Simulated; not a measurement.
# H2CO (SMILES C=O) at HF/3-21G

Aim: the electronic atomisation energy of H2CO at HF/3-21G, from 4 runs. 

Program for the calculation: unnamed code.

45 further runs of the same task are left out: 45 set aside as unsound or not needed.

### Step 1. The system as given

H2CO has 4 atoms, charge 0, and is taken as a singlet. SMILES: `C=O`. The shape is that of a PBE0-D4/def2-TZVP optimisation.

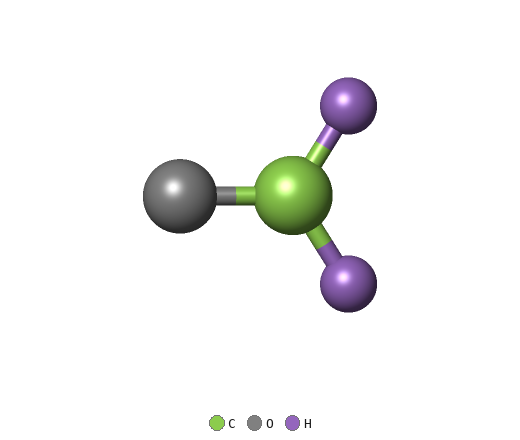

Viewed from a chosen angle; carbon green, oxygen grey, hydrogen purple.

### Step 2. A single-point energy at HF/3-21G

Input file in.yaml:

```yaml
crystal:
  periodic: [false, false, false]
  atoms:
    - symbol: C
      position_ang: [-0.002800, -0.002200, -0.003300]
    - symbol: O
      position_ang: [0.692000, 0.544400, 0.801300]
    - symbol: H
      position_ang: [-0.544800, 0.559700, -0.790500]
    - symbol: H
      position_ang: [-0.144300, -1.101900, -0.007500]
basis:
  gaussian:
    orbitals: 3-21G.json
output:
  orbitals: {seedname: orbitals}
hamiltonian:
  xc: hf
magnetization:
  spin_polarized: false
  initial_magnetization: 0
accuracy: high
```

The basis set 3-21G is read from a file made from the Basis Set Exchange's data (not shown).

The run is started by

```bash
$ dft run in.yaml --threads 1 --pin off --max-ram 3480MiB --events-out events.jsonl --progress --plain --runs-dir runs
```

What it wrote:

```text
Warning: RAYON_NUM_THREADS=1 ignored (pool sized by the plan → 1); use --threads N
Functional definition: HF
  name "HF"
  exchange = exact_x
  correlation = 0
432 factors; integrals over basis functions are off by at most 2.1e-9 eV
mean field evaluation 1: about -3078.8968 eV, gradient 3.0e1 eV
mean field evaluation 2: about -3078.8932 eV, gradient 3.0e1 eV
mean field evaluation 4: about -3080.8584 eV, gradient 2.2e0 eV
mean field evaluation 8: about -3080.8939 eV, gradient 7.3e-2 eV
mean field -3080.89392162 eV, -113.2207633145 hartree, gradient 7.4e-8 eV, S^2 0.000000; 0 other end points of the search recorded, 0 dependent functions left out
reference -3080.89392162 eV, -113.2207633145 hartree; 8, 8 occupied and 14, 14 virtual orbitals, 432 factors
Total energy: -3080.89392162 eV, -113.2207633145 hartree
```

It took 0.1 s on 1 thread of Arm Neoverse V1, shared host.

### Step 3. The C atom

Input file run.yaml:

```yaml
crystal:
  periodic: [false, false, false]
  atoms:
    - {symbol: C, position_ang: [0.000000, 0.000000, 0.000000]}
basis:
  gaussian: {orbitals: 3-21G.json}
magnetization: {spin_polarized: true, initial_magnetization: 2}
hamiltonian: {xc: hf}
accuracy: high
```

The basis set 3-21G is read from a file made from the Basis Set Exchange's data (not shown).

Run the same way, it converges to -37.48107 Eh (log not shown).

### Step 4. The H atom at the same level

Input file molecule.yaml:

```yaml
crystal:
  periodic: [false, false, false]
  atoms:
    - symbol: H
      position_ang: [0.000000, 0.000000, 0.000000]
basis:
  gaussian:
    orbitals: 3-21G.json
magnetization:
  spin_polarized: true
  initial_magnetization: 1
hamiltonian:
  xc: hf
accuracy: high
```

The basis set 3-21G is read from a file made from the Basis Set Exchange's data (not shown).

Run the same way, it converges to -0.49620 Eh (log not shown).

### Step 5. The O atom at the same level

Input file in.yaml:

```yaml
crystal:
  periodic: [false, false, false]
  atoms:
    - {symbol: O, position_ang: [0.000000, 0.000000, 0.000000]}
basis:
  gaussian:
    orbitals: 3-21G.json
magnetization:
  spin_polarized: true
  initial_magnetization: 2
hamiltonian:
  xc: hf
accuracy: high
```

The basis set 3-21G is read from a file made from the Basis Set Exchange's data (not shown).

Run the same way, it converges to -74.39366 Eh (log not shown).

### Step 6. What came out

Level: HF/3-21G.

| quantity | value |
| --- | --- |
| molecule: total energy | -113.22076 Eh |
| molecule: HOMO energy | -11.68 eV |
| molecule: LUMO energy | 4.10 eV |
| molecule: HOMO–LUMO gap | 15.78 eV |
| C atom: total energy | -37.48107 Eh |
| C atom: ⟨S²⟩ | 2.001 |
| H atom: total energy | -0.49620 Eh |
| H atom: ⟨S²⟩ | 0.750 |
| O atom: total energy | -74.39366 Eh |
| O atom: ⟨S²⟩ | 2.001 |
| electronic atomisation energy | 9.623 eV |

In words: Taking the molecule apart into free atoms costs 9.62 eV (222 kcal/mol), before zero-point energy and without spin-orbit coupling. Hartree–Fock lacks the correlation of the bonding pairs, which as a rule makes this value much too low; in minimal bases other errors can mask that. The basis has no polarisation functions, which makes bonds too weak.
